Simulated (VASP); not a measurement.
# H-terminated Si(111): relaxation, ionisation energy and affinity, part 3 of 3

Aim: ionisation energy and electron affinity of H-terminated Si(111), from a slab and a bulk run lined up through core potentials.

VASP 6.6.1, plane waves and PAW; the level of theory is named at each step.

So far. Step 2 (Relaxing the bulk crystal): The run ended after 2 ionic steps, 0.000 eV below its first step, once forces and stress met EDIFFG = -0.02. Step 4 (Surface relaxation): The run ended after 5 ionic steps, 0.030 eV below its first step, once the forces on the free atoms met EDIFFG = -0.03.

## Step 5: Potential and states of the slab

Level of this step: PBEsol; plane waves and PAW (Si, H) (VASP).

A static run writes the electrostatic potential without exchange and correlation (LVHAR), which is flat in the vacuum and gives the level to count from. The dipole correction cancels the field that unlike faces would set up across the vacuum.

Input file INCAR:

```
SYSTEM = Si5H
PREC = Normal
ENCUT = 320
EDIFF = 1E-06
NELM = 120
ISMEAR = 0
SIGMA = 0.03
LREAL = .FALSE.
ALGO = Fast
GGA = PS
NBANDS = 33
LORBIT = 11
LWAVE = .FALSE.
LCHARG = .TRUE.
KPAR = 4
IDIPOL = 3
LDIPOL = .TRUE.
DIPOL = 0.5 0.5 0.5
LVHAR = .TRUE.
LVACPOTAV = .TRUE.
NEDOS = 1500
```

Input file POSCAR:

```
Si5H
1.0
    3.8457604227      0.0000000000      0.0000000000
    1.9228802113      3.3305262229      0.0000000000
    0.0000000000      0.0000000000     32.2852135038
Si H
10 2
Direct
    0.3333333300      0.3333333300      0.2940355004
    0.6666666700      0.6666666700      0.3175972484
    0.6666666700      0.6666666700      0.3905053970
    0.0000000000      0.0000000000      0.4148949598
    0.0000000000      0.0000000000      0.4878364631
    0.3333333300      0.3333333300      0.5121635369
    0.3333333300      0.3333333300      0.5851050402
    0.6666666700      0.6666666700      0.6094946030
    0.6666666700      0.6666666700      0.6824027516
    0.0000000000      0.0000000000      0.7059644996
    0.3333333300      0.3333333300      0.2472388088
    0.0000000000      0.0000000000      0.7527611912
```

Input file KPOINTS:

```
Automatic mesh
0
Gamma
9 9 1
0 0 0
```

Input file KPOINTS_OPT:

```
Line mode
14
Line-mode
Reciprocal
  0.00000000   0.00000000   0.00000000 GAMMA
  0.00000000  -0.50000000   0.00000000 M

  0.00000000  -0.50000000   0.00000000 M
  0.33333333  -0.33333333   0.00000000 K

  0.33333333  -0.33333333   0.00000000 K
  0.00000000   0.00000000   0.00000000 GAMMA
```

PAW data sets: Si and H (PBE family, release 64).

Command:

```
> mpirun -np 4 vasp_std
```

The program printed:

```text
[... set-up lines as in an earlier step ...]
 entering main loop
       N       E                     dE             d eps       ncg     rms          rms(c)
DAV:   1     0.124237925644E+03    0.12424E+03   -0.11252E+04   792   0.661E+02
DAV:   2    -0.531622054632E+02   -0.17740E+03   -0.17072E+03  1098   0.147E+02
DAV:   3    -0.649380839737E+02   -0.11776E+02   -0.11623E+02   966   0.382E+01
DAV:   4    -0.653542421841E+02   -0.41616E+00   -0.41529E+00  1279   0.850E+00
DAV:   5    -0.653624495478E+02   -0.82074E-02   -0.82049E-02  1128   0.113E+00    0.121E+01
RMM:   6    -0.642337052888E+02    0.11287E+01   -0.50712E-01   808   0.232E+00    0.721E+00
RMM:   7    -0.636978131317E+02    0.53589E+00   -0.13017E+00   894   0.383E+00    0.569E-01
RMM:   8    -0.636963428437E+02    0.14703E-02   -0.11682E-01   957   0.133E+00    0.243E-01
RMM:   9    -0.636979098810E+02   -0.15670E-02   -0.28498E-02  1059   0.652E-01    0.261E-01
RMM:  10    -0.636984683955E+02   -0.55851E-03   -0.62282E-03  1175   0.303E-01    0.303E-01
RMM:  11    -0.636974569070E+02    0.10115E-02   -0.25838E-03   956   0.160E-01    0.386E-01
RMM:  12    -0.636973299628E+02    0.12694E-03   -0.82765E-04  1041   0.921E-02    0.671E-01
RMM:  13    -0.637016430115E+02   -0.43130E-02   -0.11010E-02  1338   0.307E-01    0.168E+00
RMM:  14    -0.637000978622E+02    0.15451E-02   -0.12380E-03   919   0.114E-01    0.110E+00
RMM:  15    -0.636996061711E+02    0.49169E-03   -0.42231E-04   925   0.605E-02    0.854E-01
RMM:  16    -0.636999820305E+02   -0.37586E-03   -0.35863E-05   921   0.240E-02    0.934E-01
RMM:  17    -0.636997107962E+02    0.27123E-03   -0.25880E-03  1424   0.124E-01    0.175E-01
RMM:  18    -0.636997466868E+02   -0.35891E-04   -0.23614E-05  1010   0.213E-02    0.201E-01
RMM:  19    -0.636999451863E+02   -0.19850E-03   -0.15741E-05   998   0.147E-02    0.159E-01
RMM:  20    -0.637001242365E+02   -0.17905E-03   -0.18510E-04  1291   0.338E-02    0.255E-02
RMM:  21    -0.637001513267E+02   -0.27090E-04   -0.45487E-06   917   0.942E-03    0.167E-02
RMM:  22    -0.637001906399E+02   -0.39313E-04   -0.25316E-06   798   0.606E-03    0.496E-03
RMM:  23    -0.637001962812E+02   -0.56413E-05   -0.54583E-07   655   0.322E-03    0.256E-03
RMM:  24    -0.637002027039E+02   -0.64227E-05   -0.35464E-07   678   0.212E-03    0.523E-03
RMM:  25    -0.637002082095E+02   -0.55056E-05   -0.44453E-07   618   0.199E-03    0.307E-03
RMM:  26    -0.637002106643E+02   -0.24548E-05   -0.44165E-08   381   0.995E-04    0.186E-03
RMM:  27    -0.637002132347E+02   -0.25704E-05   -0.89750E-08   467   0.111E-03    0.107E-03
RMM:  28    -0.637002136635E+02   -0.42877E-06   -0.23736E-08   293   0.909E-04
 -----------------------------------------------------------------------------
|                                                                             |
|           W    W    AA    RRRRR   N    N  II  N    N   GGGG   !!!           |
|           W    W   A  A   R    R  NN   N  II  NN   N  G    G  !!!           |
|           W    W  A    A  R    R  N N  N  II  N N  N  G       !!!           |
|           W WW W  AAAAAA  RRRRR   N  N N  II  N  N N  G  GGG   !            |
|           WW  WW  A    A  R   R   N   NN  II  N   NN  G    G                |
|           W    W  A    A  R    R  N    N  II  N    N   GGGG   !!!           |
|                                                                             |
|     Did not find any points to average over, which means that no vacuum     |
|     field-free region was found. Please increase the size of  your cell     |
|     in the dimension of the dipole correction to obtain accurate            |
|     workfunction values.                                                    |
|                                                                             |
 -----------------------------------------------------------------------------

   1 F= -.63700214E+02 E0= -.63700214E+02  d E =-.275326E-11
 Start KPOINTS_OPT (optional k-point list driver)
k-point batch [1-12\42]
       N       E                     dE             ncg
DAV:   1     0.980203417498E+02   -0.41171E+04      792
DAV:   2    -0.191958151391E+04   -0.20176E+04     1086
DAV:   3    -0.208428913258E+04   -0.16471E+03     1006
DAV:   4    -0.209029157146E+04   -0.60024E+01     1247
DAV:   5    -0.209039218212E+04   -0.10061E+00     1160
DAV:   6    -0.209039693737E+04   -0.47552E-02     1264
DAV:   7    -0.209039713138E+04   -0.19401E-03     1176
DAV:   8    -0.209039714490E+04   -0.13518E-04     1120
DAV:   9    -0.209039714589E+04   -0.99719E-06      840
[...]
k-point batch [37-42\42]
       N       E                     dE             ncg
DAV:   1     0.498369220485E+04   -0.43240E+03      396
DAV:   2     0.395785401467E+04   -0.10258E+04      515
DAV:   3     0.386397267151E+04   -0.93881E+02      520
DAV:   4     0.386007340477E+04   -0.38993E+01      688
DAV:   5     0.386003327905E+04   -0.40126E-01      584
DAV:   6     0.386003130594E+04   -0.19731E-02      688
DAV:   7     0.386003119745E+04   -0.10848E-03      600
DAV:   8     0.386003118852E+04   -0.89356E-05      624
DAV:   9     0.386003118787E+04   -0.65125E-06      488
```

Elapsed: 76 s, on 4 MPI ranks of Intel Xeon Platinum 8488C (Sapphire Rapids), shared host; peak memory 1.1 GiB; 5 min of CPU time.

Parts of OUTCAR (step 5):

```text
   NELECT =      42.0000    total number of electrons

 E-fermi :   0.5468

 k-point     1 :       0.0000    0.0000    0.0000
  band No.  band energies     occupation
    ...
     17      -0.1768      2.00000
     18       0.1497      2.00000
     19       0.1497      2.00000
     20       0.4166      2.00000
     21       0.4166      2.00000
     22       2.0224      0.00000
     23       2.1874      0.00000
     24       2.4471      0.00000
     25       2.7788      0.00000
     26       3.0049      0.00000
    ...

  Total       -0.4139756     -0.4139756     -0.7299010      0.0000000     -0.0000000     -0.0000000
  in kB       -1.6039344     -1.6039344     -2.8279763      0.0000000     -0.0000000     -0.0000000
  external PRESSURE =      -2.0119484 kB  Pullay stress =       0.0000000 kB

 POSITION                                       TOTAL-FORCE (eV/Angst)
 -----------------------------------------------------------------------------------
      1.92288      1.11018      9.49300         0.000000      0.000000     -0.006549
      3.84576      2.22035     10.25369         0.000000      0.000000      0.019253
      3.84576      2.22035     12.60755         0.000000      0.000000     -0.002636
      0.00000      0.00000     13.39497         0.000000      0.000000     -0.008684
      0.00000      0.00000     15.74990         0.000000      0.000000     -0.001827
      1.92288      1.11018     16.53531         0.000000     -0.000000      0.001827
      1.92288      1.11018     18.89024        -0.000000     -0.000000      0.008684
      3.84576      2.22035     19.67766        -0.000000      0.000000      0.002636
      3.84576      2.22035     22.03152        -0.000000     -0.000000     -0.019253
      0.00000      0.00000     22.79221        -0.000000     -0.000000      0.006549
      1.92288      1.11018      7.98216         0.000000     -0.000000      0.020348
      0.00000      0.00000     24.30306         0.000000      0.000000     -0.020348
 -----------------------------------------------------------------------------------
    total drift:                                0.000000      0.000000      0.000005

  FREE ENERGIE OF THE ION-ELECTRON SYSTEM (eV)
  ---------------------------------------------------
  free  energy   TOTEN  =       -63.7002136635 eV

  energy  without entropy=      -63.7002136635  energy(sigma->0) =      -63.70021366

 vacuum level on the upper side and lower side of the slab         5.111         5.111

[... 9 parts as in an earlier step ...]

[... 9 further parts left out ...]
```

This step gave:

| Quantity | Value |
| --- | --- |
| electronic cycles | 28 |
| Fermi energy | 0.5468 eV |
| least gap on mesh and path | 0.7765 eV |
| least direct gap on mesh and path | 1.606 eV |
| vacuum levels | 5.111, 5.111 eV |
| ionisation potentials of the upper and lower face | 4.694, 4.694 eV |
| electron affinities of the upper and lower face | 3.918, 3.918 eV |

The electronic bands at the labelled points (eV, zero at the valence-band top; v1 is the highest filled band, c1 the lowest empty one):

```csv
point,v4,v3,v2,v1,c1,c2,c3,c4
Γ,-0.27,-0.27,0.00,0.00,1.61,1.77,2.03,2.36
M,-2.05,-1.60,-1.54,-1.24,0.79,1.07,1.18,1.57
K,-2.53,-2.30,-2.30,-2.18,1.97,1.97,2.08,3.01
Γ,-0.27,-0.27,0.00,0.00,1.61,1.77,2.03,2.36
```

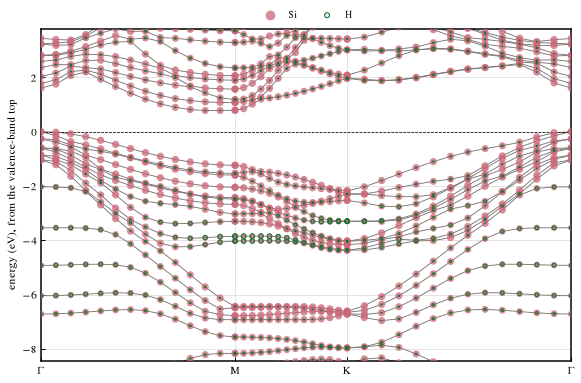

Electronic bands along the path; dots are coloured as in the legend, and their area grows with the weight.

The planar average of the electrostatic potential oscillates, so the rows of the table below give means over windows of 3.14 Å about each position, cut where the curve ends. Its maxima inside the range that stand out by 2 % of the span (Å: eV): 11.4: 2.02, 14.6: 2.04, 17.7: 2.04, 20.9: 2.02. Its minima: 9.9: -13.8, 13.0: -13.4, 16.1: -13.4, 19.3: -13.4, 22.4: -13.8.

Zero at the Fermi level. Table of planar average of the electrostatic potential by height; means over each step:

```csv
height (Å),planar average of the electrostatic potential (eV)
1.57,4.57
4.71,4.56
7.85,1.48
10.99,-5.87
14.13,-5.77
17.27,-5.78
20.41,-5.80
23.55,-3.41
26.69,4.54
29.83,4.57
```

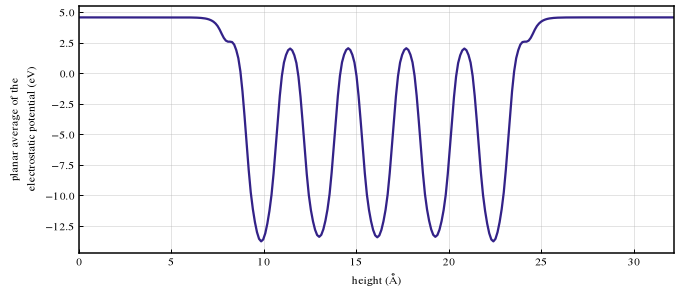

Planar average of the electrostatic potential, plotted against height.

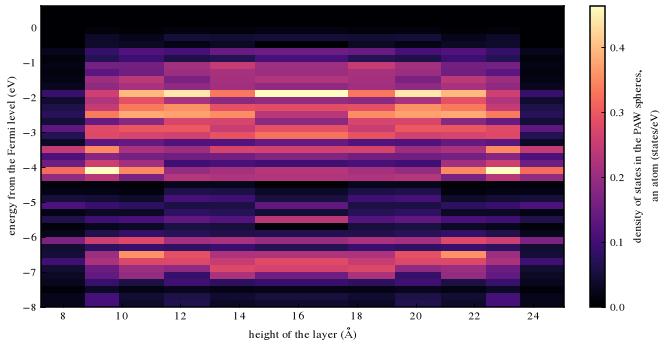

Density of states in the PAW spheres, an atom over height of the layer and energy from the Fermi level.

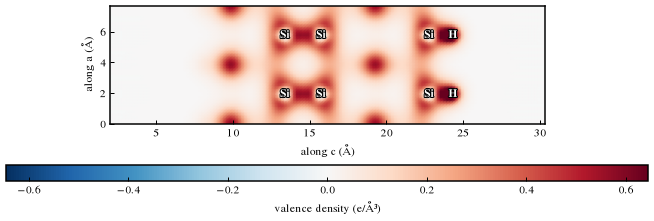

Valence density in the ca plane at fractional y = 0.000, with atoms of Si and H within 0.2 Å of it. It is the smooth field of the valence electrons, not physical close to the nuclei. The map starts off the cell's origin, so that atoms lie inside it. The far vacuum is left out of the map.

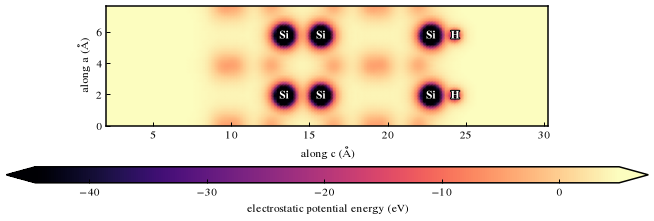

Electrostatic potential energy in the ca plane at fractional y = 0.000, with atoms of Si and H within 0.2 Å of it. With pseudopotentials it is smooth inside the atoms' cores, unlike the true potential. The map starts off the cell's origin, so that atoms lie inside it. The far vacuum is left out of the map.

The map of layer states is cut here 0.5 eV above the Fermi level, so it leaves out the states above that.

The vacuum level lies 4.69 eV above the highest filled level at the upper face; both faces agree, as the slab has next to no dipole.

The program found no field-free point at its default tolerance, but its printed level agrees with the flat part of the planar average.

## Step 6: Lining up bulk and slab

This step: band edges against the vacuum, PBEsol; plane waves and PAW (VASP 6.6.1).

This step runs nothing: it gathers the runs above.

Numbers from this step:

```
ionisation energy : 4.597 eV
offset spread     : 0.003100 eV
bulk gap          : 0.4662 eV
slab gap          : 0.7765 eV
electron affinity : 4.131 eV
```

The averaged core potentials of the four middle atoms lie -5.232 eV from those of the bulk run. The bulk valence top (5.746 eV), moved by that offset, is taken from the upper vacuum level (5.111 eV).

## Step 7: What came out

| Quantity | Value |
| --- | --- |
| ionisation energy | 4.60 eV |
| electron affinity | 4.13 eV |

The bulk valence-band top lies 4.60 eV below the vacuum of H-terminated Si(111), and the conduction-band bottom 4.13 eV. The slab's least gap is 0.78 eV, against 0.47 eV in the bulk. Confinement widens it, surface states can narrow it, and the two gaps need not lie at the same wave vector; the faces' own affinities count to the slab's lowest empty state. The offsets of the four middle atoms spread by 0.00 eV; a shift common to all four would not show in it. The bulk edges are read on a mesh, so a band minimum between its points makes the gap too large and the affinity too small. One thickness was run. Semilocal band edges put the valence top too high and the gap too small.

[Lines on the potential files, build, host, timing and source positions are cut from VASP's logs without a mark.]

[Logs are printed without paths, hosts, clocks, repeated set-up lines and the standing remarks that a program may print on its own settings, such as how far it seeks lower states.]

[Hosts, paths, dates, database ids (printed as entryN), source tags and the programs' standing remarks are cut or masked in the printed files.]

[Runs that stopped without an error message from VASP are left out.]

[In band tables of VASP the shares of atoms and orbitals are scaled to a sum of 1 inside the atoms' spheres.]
